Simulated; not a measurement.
Molecular dynamics, with input and output: AlN2H7F2 (part 3 of 4)

AlN2H7F2; UKS CAM-B3LYP-D4/6-31G. It belongs to a series of runs on one base structure; here: dynamics from the highest image of the converged band.

Geometry of the input (Å):
```
Al -0.4421  -0.1518  -0.5597
H  0.1595  0.2186  -2.3467
F  -0.6251  -1.8541  -0.7445
F  -1.7914  0.9200  -0.5679
H  0.0234  -0.1153  2.0454
N  -0.7577  -0.4053  1.4645
H  0.9612  0.5059  -1.7082
N  1.3507  0.5878  -0.4505
H  -0.9488  -1.3999  1.5728
H  -1.5898  0.1491  1.6594
H  2.1518  0.0016  -0.2276
H  1.5081  1.5430  -0.1370
```

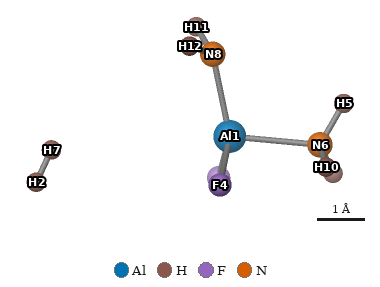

Fig. 1: The geometry at step 82 of the log (ball-and-stick view, seen on its broad side; atoms are numbered from 1 in the order of the input).

**Trajectory as extended XYZ, continued**
```
12
Properties=species:S:1:pos:R:3:forces:R:3 step=47 time_fs=23.5 energy=-15124.61393 temperature=1010.5
Al   -0.3244   -0.1554   -0.4967   -1.1973  -0.4213   0.9544
H    -0.2303    0.4371   -3.1397    0.7350   0.1210   0.4317
F    -0.6942   -1.8411   -0.7548    0.4555   0.5859  -0.5802
F    -1.7479    0.8702   -0.5577    0.5666  -0.1601  -0.6052
H     0.0122   -0.2344    2.0079   -0.0960   0.6309   0.2003
N    -0.8026   -0.3987    1.4285   -0.2240  -0.2156   0.5303
H     0.4158    0.5430   -2.7197   -0.7679  -0.1174  -0.5989
N     1.2875    0.5982   -0.3813    0.3121   1.4874   0.0739
H    -1.1008   -1.3532    1.6035   -0.3680  -0.0877  -0.2263
H    -1.5846    0.2726    1.5101    0.6621  -0.3544   0.2677
H     2.1792    0.1648   -0.2308    0.1915  -0.3936  -0.1729
H     1.4086    1.6276   -0.3195   -0.2696  -1.0752  -0.2748
12
Properties=species:S:1:pos:R:3:forces:R:3 step=50 time_fs=25.0 energy=-15124.52584 temperature=944.5
Al   -0.3103   -0.1539   -0.4847   -2.1025  -0.7332   0.7995
H    -0.2792    0.4434   -3.2694    1.2075   0.1867   0.7894
F    -0.6967   -1.8409   -0.7615    0.5244   0.7351  -0.5063
F    -1.7496    0.8711   -0.5623    0.8010  -0.2798  -0.5555
H     0.0002   -0.2470    1.9996    0.5576   0.8335   0.6794
N    -0.8057   -0.3997    1.4335   -0.8894   0.6567   0.0331
H     0.3794    0.5469   -2.8325   -1.2092  -0.1829  -0.8736
N     1.2772    0.5901   -0.3714    1.1517   2.6095  -0.0810
H    -1.1023   -1.3361    1.6076   -0.6717  -0.8859  -0.1347
H    -1.5932    0.2818    1.5215    1.0189  -0.6407   0.1786
H     2.1940    0.1852   -0.2680   -0.0482  -0.3094  -0.1690
H     1.3890    1.6489   -0.3620   -0.3400  -1.9894  -0.1601
12
Properties=species:S:1:pos:R:3:forces:R:3 step=53 time_fs=26.5 energy=-15124.60382 temperature=1002.9
Al   -0.2979   -0.1530   -0.4721   -2.8971  -1.0534   0.6586
H    -0.3042    0.4534   -3.3835    0.3036   0.0406   0.2160
F    -0.6986   -1.8399   -0.7687    0.5825   0.8533  -0.4333
F    -1.7504    0.8717   -0.5676    1.0065  -0.3806  -0.5067
H    -0.0012   -0.2422    2.0050    0.4380   0.6841   0.5955
N    -0.8101   -0.3999    1.4386   -0.4396   0.3307   0.1278
H     0.3190    0.5471   -2.9627   -0.2879  -0.0364  -0.2491
N     1.2686    0.5860   -0.3617    1.9517   2.2201  -0.2947
H    -1.1176   -1.3365    1.6086   -0.5544  -0.7488  -0.1315
H    -1.5811    0.2783    1.5369    0.5912  -0.3074   0.1567
H     2.2075    0.1991   -0.3088   -0.4764  -0.1777  -0.1332
H     1.3624    1.6297   -0.4079   -0.2182  -1.4245  -0.0061
12
Properties=species:S:1:pos:R:3:forces:R:3 step=56 time_fs=28.0 energy=-15124.60377 temperature=1002.9
Al   -0.2878   -0.1529   -0.4590   -3.5204  -1.3338   0.5441
H    -0.3243    0.4641   -3.4941   -1.3514  -0.1997  -0.9025
F    -0.6998   -1.8379   -0.7764    0.6265   0.9320  -0.3621
F    -1.7500    0.8719   -0.5734    1.1737  -0.4584  -0.4570
H     0.0058   -0.2231    2.0225   -0.2669   0.2543   0.0813
N    -0.8150   -0.3996    1.4439    0.7615  -0.8777   0.6456
H     0.2541    0.5468   -3.0972    1.3771   0.2033   0.9055
N     1.2631    0.5851   -0.3525    2.2698   0.5891  -0.4210
H    -1.1442   -1.3517    1.6067   -0.0925   0.1351  -0.1854
H    -1.5572    0.2689    1.5558   -0.3615   0.4430   0.1985
H     2.2111    0.2090   -0.3523   -0.6355  -0.1566  -0.0290
H     1.3312    1.5821   -0.4542    0.0195   0.4693  -0.0181
12
Properties=species:S:1:pos:R:3:forces:R:3 step=60 time_fs=30.0 energy=-15124.54086 temperature=955.0
Al   -0.2788   -0.1545   -0.4408   -4.0559  -1.5263   0.4309
H    -0.3905    0.4725   -3.6679   -0.3542  -0.0546  -0.2119
F    -0.7003   -1.8336   -0.7872    0.6561   0.9665  -0.2683
F    -1.7474    0.8713   -0.5819    1.3181  -0.5225  -0.3898
H     0.0050   -0.1909    2.0474   -0.7684  -0.3244  -0.3471
N    -0.8197   -0.4015    1.4527    1.3089  -1.3615   1.0644
H     0.2079    0.5523   -3.2500    0.3875   0.0560   0.2467
N     1.2610    0.5850   -0.3411    1.9010  -0.7528  -0.4069
H    -1.1814   -1.3654    1.5982    0.4038   0.8677  -0.1206
H    -1.5390    0.2721    1.5875   -0.8901   0.7466   0.1203
H     2.1968    0.2163   -0.4109   -0.1269  -0.3036   0.1030
H     1.2909    1.5411   -0.5177    0.2201   2.2090  -0.2207
12
Properties=species:S:1:pos:R:3:forces:R:3 step=63 time_fs=31.5 energy=-15124.55605 temperature=966.2
Al   -0.2757   -0.1571   -0.4267   -4.2117  -1.4782   0.3477
H    -0.4528    0.4768   -3.8061    1.0549   0.1271   0.7814
F    -0.6999   -1.8291   -0.7958    0.6536   0.9386  -0.2011
F    -1.7437    0.8702   -0.5889    1.3628  -0.5433  -0.3416
H    -0.0133   -0.1735    2.0587   -0.4347  -0.5405  -0.1779
N    -0.8210   -0.4052    1.4612    0.3093  -0.1182   0.9887
H     0.1866    0.5583   -3.3559   -1.0205  -0.1274  -0.7350
N     1.2629    0.5839   -0.3333    1.3854   0.9265  -0.7600
H    -1.2005   -1.3563    1.5888    0.4198   0.5597   0.0545
H    -1.5457    0.2917    1.6142   -0.2231  -0.0143  -0.1655
H     2.1817    0.2145   -0.4526    0.4293  -0.3849   0.1095
H     1.2658    1.5589   -0.5697    0.2749   0.6550   0.0992
12
Properties=species:S:1:pos:R:3:forces:R:3 step=66 time_fs=33.0 energy=-15124.52428 temperature=942.3
Al   -0.2761   -0.1610   -0.4124   -4.1023  -1.2812   0.2517
H    -0.4947    0.4837   -3.9291    1.1054   0.1284   0.8193
F    -0.6986   -1.8236   -0.8045    0.6325   0.8668  -0.1415
F    -1.7385    0.8684   -0.5962    1.3550  -0.5459  -0.2915
H    -0.0403   -0.1673    2.0666    0.2939  -0.5319   0.2975
N    -0.8218   -0.4091    1.4711   -0.8207   1.4095   0.5796
H     0.1457    0.5620   -3.4760   -1.0743  -0.1297  -0.7701
N     1.2671    0.5843   -0.3268    1.1270   2.5092  -1.2727
H    -1.2111   -1.3359    1.5806    0.1556  -0.2894   0.2557
H    -1.5573    0.3112    1.6373    0.4470  -0.7487  -0.4429
H     2.1750    0.2048   -0.4920    0.4949  -0.2566   0.1122
H     1.2467    1.5906   -0.6192    0.3861  -1.1304   0.6028
12
Properties=species:S:1:pos:R:3:forces:R:3 step=69 time_fs=34.5 energy=-15124.53095 temperature=947.3
Al   -0.2798   -0.1658   -0.3978   -3.6987  -0.9898   0.1538
H    -0.5150    0.4930   -4.0361   -0.2291  -0.0326  -0.1299
F    -0.6967   -1.8170   -0.8135    0.5951   0.7512  -0.0956
F    -1.7317    0.8660   -0.6039    1.2965  -0.5304  -0.2349
H    -0.0612   -0.1725    2.0808    0.8251  -0.4458   0.6523
N    -0.8238   -0.4109    1.4819   -1.2390   2.0650   0.1886
H     0.0838    0.5631   -3.6112    0.2540   0.0308   0.1765
N     1.2730    0.5883   -0.3222    1.2230   2.5886  -1.6020
H    -1.2182   -1.3216    1.5777   -0.0929  -0.9420   0.3678
H    -1.5602    0.3155    1.6513    0.5566  -0.8716  -0.5225
H     2.1781    0.1899   -0.5288    0.0203   0.0444   0.2148
H     1.2359    1.6001   -0.6563    0.4889  -1.6678   0.8311
12
Properties=species:S:1:pos:R:3:forces:R:3 step=72 time_fs=36.0 energy=-15124.60071 temperature=1001.6
Al   -0.2864   -0.1714   -0.3832   -3.0321  -0.6391   0.0685
H    -0.5406    0.5016   -4.1460   -1.5483  -0.1772  -1.0724
F    -0.6941   -1.8096   -0.8225    0.5443   0.5922  -0.0677
F    -1.7235    0.8631   -0.6118    1.1873  -0.4925  -0.1723
H    -0.0657   -0.1874    2.1081    0.6056  -0.4463   0.4461
N    -0.8277   -0.4096    1.4931   -0.6646   1.2252   0.2678
H     0.0278    0.5649   -3.7423    1.5675   0.1749   1.1146
N     1.2807    0.5963   -0.3200    1.2135   1.3408  -1.5450
H    -1.2268   -1.3259    1.5825    0.0029  -0.6744   0.3284
H    -1.5521    0.3022    1.6544    0.0469  -0.3101  -0.3566
H     2.1816    0.1758   -0.5609   -0.4337   0.2750   0.3590
H     1.2355    1.5759   -0.6761    0.5107  -0.8685   0.6296
12
Properties=species:S:1:pos:R:3:forces:R:3 step=75 time_fs=37.5 energy=-15124.71135 temperature=1085.3
Al   -0.2954   -0.1775   -0.3685   -2.1953  -0.2338  -0.0082
H    -0.5947    0.5069   -4.2757   -0.3680  -0.0428  -0.2378
F    -0.6908   -1.8015   -0.8316    0.4844   0.3957  -0.0570
F    -1.7139    0.8595   -0.6199    1.0272  -0.4282  -0.1097
H    -0.0579   -0.2119    2.1443   -0.1118  -0.4248  -0.1405
N    -0.8324   -0.4066    1.5047    0.4884  -0.5274   0.6738
H     0.0007    0.5699   -3.8528    0.3835   0.0401   0.2755
N     1.2904    0.6061   -0.3202    0.7704  -0.7903  -0.9513
H    -1.2350   -1.3438    1.5943    0.2874   0.1667   0.1975
H    -1.5435    0.2828    1.6501   -0.7507   0.5845  -0.0433
H     2.1766    0.1672   -0.5854   -0.4347   0.2527   0.4166
H     1.2459    1.5347   -0.6831    0.4192   1.0075  -0.0157
12
Properties=species:S:1:pos:R:3:forces:R:3 step=78 time_fs=39.0 energy=-15124.67688 temperature=1061.0
Al   -0.3062   -0.1838   -0.3537   -1.3043   0.2198  -0.0954
H    -0.6566    0.5113   -4.4105    1.0582   0.1038   0.7708
F    -0.6870   -1.7930   -0.8408    0.4185   0.1740  -0.0585
F    -1.7031    0.8555   -0.6282    0.8173  -0.3341  -0.0560
H    -0.0523   -0.2452    2.1778   -0.6369  -0.2182  -0.5559
N    -0.8365   -0.4043    1.5173    1.0172  -1.6038   1.0052
H    -0.0182    0.5758   -3.9574   -1.0457  -0.1067  -0.7377
N     1.3011    0.6149   -0.3218   -0.1264  -2.1118  -0.3166
H    -1.2373   -1.3586    1.6103    0.3899   0.7319   0.0693
H    -1.5501    0.2750    1.6446   -0.9291   0.8924   0.1708
H     2.1630    0.1637   -0.6012    0.0473  -0.0223   0.3147
H     1.2653    1.5145   -0.6903    0.2940   2.2750  -0.5106
12
Properties=species:S:1:pos:R:3:forces:R:3 step=82 time_fs=41.0 energy=-15124.77527 temperature=1135.1
Al   -0.3221   -0.1919   -0.3343   -0.1726   0.8205  -0.2407
H    -0.7062    0.5203   -4.5661    0.8036   0.0746   0.5825
F    -0.6812   -1.7814   -0.8532    0.3262  -0.1330  -0.0678
F    -1.6873    0.8496   -0.6393    0.4720  -0.1613  -0.0047
H    -0.0648   -0.2953    2.2050   -0.4457   0.2818  -0.3705
N    -0.8399   -0.4048    1.5366   -0.0612  -0.9003   0.8828
H    -0.0760    0.5803   -4.1199   -0.7956  -0.0774  -0.5562
N     1.3149    0.6222   -0.3250   -1.3144  -0.3574  -0.6525
H    -1.2288   -1.3554    1.6337    0.0430   0.4540  -0.0241
H    -1.5847    0.2901    1.6428    0.2392  -0.0460   0.1894
H     2.1489    0.1569   -0.6126    0.7025  -0.3634   0.0796
H     1.3009    1.5539   -0.7133    0.2030   0.4082   0.1822
12
Properties=species:S:1:pos:R:3:forces:R:3 step=85 time_fs=42.5 energy=-15124.72117 temperature=1093.9
Al   -0.3343   -0.1973   -0.3199    0.6046   1.1812  -0.3542
H    -0.7239    0.5289   -4.6686   -0.8558  -0.0785  -0.5954
F    -0.6764   -1.7728   -0.8625    0.2615  -0.3471  -0.0719
F    -1.6748    0.8449   -0.6476    0.1824  -0.0025   0.0196
H    -0.0854   -0.3269    2.2160    0.2157   0.6425   0.1882
N    -0.8423   -0.4069    1.5526   -1.0449   0.0986   0.3058
H    -0.1386    0.5818   -4.2552    0.8609   0.0758   0.6174
N     1.3231    0.6266   -0.3284   -1.3674   0.8584  -1.1414
H    -1.2206   -1.3414    1.6509   -0.4217  -0.2992  -0.0373
H    -1.6079    0.3028    1.6462    0.9918  -0.6651   0.1962
H     2.1537    0.1440   -0.6184    0.4774  -0.2031   0.0999
H     1.3328    1.5992   -0.7281    0.0954  -1.2608   0.7731
12
Properties=species:S:1:pos:R:3:forces:R:3 step=88 time_fs=44.0 energy=-15124.63527 temperature=1029.0
Al   -0.3460   -0.2017   -0.3058    1.3292   1.4169  -0.4551
H    -0.7583    0.5360   -4.7827   -1.4110  -0.1205  -0.9881
F    -0.6713   -1.7646   -0.8719    0.2075  -0.5271  -0.0691
F    -1.6621    0.8402   -0.6559   -0.1147   0.1742   0.0308
H    -0.1018   -0.3450    2.2306    0.6638   0.8129   0.5435
N    -0.8463   -0.4089    1.5691   -1.2724   0.3778  -0.1491
H    -0.1844    0.5848   -4.3785    1.4145   0.1179   1.0065
N     1.3292    0.6321   -0.3336   -0.9171   0.6811  -1.2916
H    -1.2213   -1.3333    1.6673   -0.6888  -0.7694  -0.0372
H    -1.6110    0.3023    1.6540    1.0018  -0.6440   0.2639
H     2.1680    0.1271   -0.6218   -0.1791   0.1865   0.2762
H     1.3667    1.6193   -0.7271   -0.0336  -1.7064   0.8693
12
Properties=species:S:1:pos:R:3:forces:R:3 step=91 time_fs=45.5 energy=-15124.69833 temperature=1075.6
Al   -0.3567   -0.2049   -0.2920    1.9923   1.5316  -0.5358
H    -0.8190    0.5409   -4.9152    0.2457   0.0194   0.1760
F    -0.6660   -1.7570   -0.8814    0.1681  -0.6583  -0.0560
F    -1.6496    0.8357   -0.6642   -0.4056   0.3608   0.0265
H    -0.1051   -0.3460    2.2559    0.3942   0.7189   0.2540
N    -0.8521   -0.4105    1.5855   -0.4761  -0.5466   0.0028
H    -0.2039    0.5900   -4.4831   -0.2432  -0.0217  -0.1604
N     1.3339    0.6386   -0.3407   -0.6834  -0.6106  -0.9257
H    -1.2359   -1.3404    1.6829   -0.5008  -0.4096  -0.0461
H    -1.5937    0.2891    1.6675    0.2499   0.0312   0.3732
H     2.1788    0.1139   -0.6193   -0.6284   0.4156   0.4016
H     1.3999    1.6048   -0.7081   -0.1128  -0.8307   0.4899
12
Properties=species:S:1:pos:R:3:forces:R:3 step=94 time_fs=47.0 energy=-15124.62982 temperature=1023.9
Al   -0.3657   -0.2070   -0.2787    2.5484   1.5543  -0.5963
H    -0.8757    0.5460   -5.0448    1.2498   0.0941   0.8779
F    -0.6604   -1.7502   -0.8910    0.1440  -0.7312  -0.0269
F    -1.6375    0.8317   -0.6725   -0.6783   0.5465   0.0083
H    -0.1005   -0.3319    2.2861   -0.2143   0.4250  -0.3438
N    -0.8587   -0.4131    1.6019    0.6608  -1.8372   0.4454
H    -0.2273    0.5948   -4.5901   -1.2481  -0.0963  -0.8646
N     1.3374    0.6441   -0.3491   -1.0564  -2.5112  -0.1066
H    -1.2610   -1.3556    1.6976   -0.0635   0.3420  -0.0269
H    -1.5715    0.2768    1.6890   -0.7346   0.8855   0.4546
H     2.1770    0.1090   -0.6085   -0.5359   0.2837   0.3620
H     1.4310    1.5742   -0.6790   -0.0719   1.0449  -0.1831
12
Properties=species:S:1:pos:R:3:forces:R:3 step=97 time_fs=48.5 energy=-15124.59699 temperature=998.8
Al   -0.3727   -0.2078   -0.2659    2.9372   1.5055  -0.6475
H    -0.9079    0.5530   -5.1572    0.7940   0.0565   0.5555
F    -0.6547   -1.7442   -0.9006    0.1322  -0.7427   0.0235
F    -1.6261    0.8282   -0.6807   -0.9182   0.7179  -0.0177
H    -0.1000   -0.3087    2.3094   -0.5169   0.0667  -0.6639
N    -0.8643   -0.4183    1.6189    0.7863  -1.8688   0.6880
H    -0.2752    0.5977   -4.7140   -0.7929  -0.0584  -0.5443
N     1.3393    0.6458   -0.3578   -1.8379  -3.1519   0.4787
H    -1.2876   -1.3641    1.7118    0.2596   0.7455   0.0574
H    -1.5637    0.2822    1.7201   -0.8632   0.8844   0.3657
H     2.1645    0.1098   -0.5901    0.0582  -0.1494   0.1697
H     1.4605    1.5646   -0.6533   -0.0383   1.9946  -0.4651
12
Properties=species:S:1:pos:R:3:forces:R:3 step=100 time_fs=50.0 energy=-15124.62726 temperature=1020.7
Al   -0.3774   -0.2073   -0.2535    3.1272   1.3870  -0.7057
H    -0.9251    0.5610   -5.2592   -0.8842  -0.0573  -0.6212
F    -0.6489   -1.7390   -0.9102    0.1300  -0.6958   0.0978
F    -1.6158    0.8256   -0.6890   -1.1065   0.8591  -0.0410
H    -0.1097   -0.2840    2.3192   -0.2937  -0.2266  -0.4995
N    -0.8688   -0.4262    1.6370   -0.2077  -0.3974   0.5727
H    -0.3379    0.5995   -4.8482    0.8847   0.0557   0.6306
N     1.3383    0.6430   -0.3658   -2.2567  -1.4190   0.3606
H    -1.3091   -1.3575    1.7273    0.2988   0.5166   0.1960
H    -1.5728    0.3049    1.7586   -0.0790  -0.0609   0.0725
H     2.1533    0.1074   -0.5680    0.6538  -0.5106  -0.0219
H     1.4887    1.5937   -0.6363   -0.2667   0.5492  -0.0410
12
Properties=species:S:1:pos:R:3:forces:R:3 step=103 time_fs=51.5 energy=-15124.56057 temperature=970.5
Al   -0.3795   -0.2058   -0.2418    3.1351   1.1981  -0.7830
H    -0.9596    0.5680   -5.3733   -1.4012  -0.0828  -0.9842
F    -0.6429   -1.7346   -0.9197    0.1383  -0.5978   0.1933
F    -1.6068    0.8239   -0.6973   -1.2276   0.9538  -0.0488
H    -0.1252   -0.2639    2.3188    0.2892  -0.3843  -0.0055
N    -0.8737   -0.4347    1.6560   -1.1750   1.3025   0.1243
H    -0.3835    0.6024   -4.9701    1.4015   0.0814   0.9921
N     1.3340    0.6379   -0.3733   -1.8178   0.2057   0.0870
H    -1.3246   -1.3406    1.7471    0.0912  -0.1824   0.3430
H    -1.5840    0.3266    1.7987    0.5846  -0.8933  -0.2361
H     2.1549    0.0950   -0.5461    0.5332  -0.3459  -0.0367
H     1.5110    1.6342   -0.6204   -0.5514  -1.2551   0.3546
12
Properties=species:S:1:pos:R:3:forces:R:3 step=107 time_fs=53.5 energy=-15124.53448 temperature=950.3
Al   -0.3785   -0.2023   -0.2271    2.9278   0.8539  -0.9189
H    -1.0409    0.5752   -5.5502    0.7595   0.0409   0.5272
F    -0.6346   -1.7298   -0.9319    0.1643  -0.4096   0.3401
F    -1.5969    0.8234   -0.7085   -1.2730   0.9920  -0.0186
H    -0.1345   -0.2501    2.3193    0.7828  -0.4893   0.4049
N    -0.8829   -0.4428    1.6814   -1.2975   2.0838  -0.3666
H    -0.4089    0.6083   -5.1075   -0.7596  -0.0421  -0.5207
N     1.3242    0.6314   -0.3831   -0.6449   0.0597   0.1044
H    -1.3429   -1.3263    1.7851   -0.0868  -0.8128   0.4203
H    -1.5803    0.3265    1.8440    0.4889  -0.8869  -0.3891
H     2.1709    0.0696   -0.5176   -0.4416   0.3624   0.0779
H     1.5224    1.6462   -0.5878   -0.6201  -1.7520   0.3390
12
Properties=species:S:1:pos:R:3:forces:R:3 step=110 time_fs=55.0 energy=-15124.57668 temperature=982.5
Al   -0.3750   -0.1989   -0.2170    2.6298   0.5654  -1.0398
H    -1.0896    0.5812   -5.6744    1.2614   0.0611   0.8795
F    -0.6282   -1.7268   -0.9407    0.1906  -0.2472   0.4548
F    -1.5912    0.8244   -0.7169   -1.2222   0.9537   0.0376
H    -0.1236   -0.2519    2.3285    0.4498  -0.5889   0.1485
N    -0.8921   -0.4453    1.6999   -0.3960   1.0191  -0.2588
H    -0.4403    0.6120   -5.2188   -1.2617  -0.0622  -0.8738
N     1.3154    0.6266   -0.3902   -0.3428  -1.3282   0.4650
H    -1.3580   -1.3338    1.8238    0.1693  -0.4343   0.2991
H    -1.5656    0.3048    1.8688   -0.2658  -0.0357  -0.2355
H     2.1745    0.0577   -0.4946   -0.8371   0.5964   0.0771
H     1.5158    1.6136   -0.5549   -0.3752  -0.4992   0.0463
12
Properties=species:S:1:pos:R:3:forces:R:3 step=113 time_fs=56.5 energy=-15124.61181 temperature=1009.2
Al   -0.3693   -0.1950   -0.2077    2.1877   0.2870  -1.1716
H    -1.1134    0.5885   -5.7813    0.2931   0.0137   0.2003
F    -0.6216   -1.7240   -0.9489    0.2187  -0.0845   0.5682
F    -1.5869    0.8264   -0.7252   -1.1070   0.8646   0.1194
H    -0.1035   -0.2662    2.3406   -0.1765  -0.5895  -0.2696
N    -0.9019   -0.4463    1.7180    0.7584  -0.5695   0.0091
H    -0.4964    0.6145   -5.3474   -0.2935  -0.0146  -0.1955
N     1.3060    0.6198   -0.3965   -0.7885  -2.9314   0.9117
H    -1.3693   -1.3501    1.8688    0.5034   0.2498   0.0626
H    -1.5567    0.2826    1.8886   -1.0540   0.9388   0.0347
H     2.1613    0.0579   -0.4701   -0.5511   0.3536  -0.0117
H     1.5013    1.5716   -0.5211    0.0092   1.4821  -0.2576
12
Properties=species:S:1:pos:R:3:forces:R:3 step=116 time_fs=58.0 energy=-15124.59065 temperature=994.0
Al   -0.3619   -0.1908   -0.1993    1.5708   0.0249  -1.3016
H    -1.1325    0.5960   -5.8850   -1.3860  -0.0487  -0.9845
F    -0.6148   -1.7213   -0.9565    0.2438   0.0656   0.6757
F    -1.5839    0.8294   -0.7334   -0.9394   0.7372   0.2215
H    -0.0869   -0.2929    2.3473   -0.5671  -0.3817  -0.4367
N    -0.9107   -0.4481    1.7362    1.0086  -1.0445   0.2029
H    -0.5574    0.6168   -5.4791    1.3856   0.0480   0.9882
N     1.2953    0.6086   -0.4015   -1.3694  -2.5334   1.0791
H    -1.3702   -1.3616    1.9151    0.5673   0.6017  -0.1673
H    -1.5689    0.2788    1.9089   -0.8930   0.9118   0.1213
H     2.1371    0.0651   -0.4459    0.3047  -0.2169  -0.1225
H     1.4865    1.5587   -0.4923    0.0741   1.8360  -0.2760
```

Cost: the CAM-B3LYP-D4/6-31G dynamics run behind this (12 atoms in its input) took 9.8 min on 2 threads of Arm Neoverse N1, with a peak memory of 0.24 GiB. The command was `dft run input.yaml --threads 2 --pin off --max-ram 3072MiB --backend cpu --events-out ev --progress --plain --runs-dir out`. The host was shared, and the program was a development build.
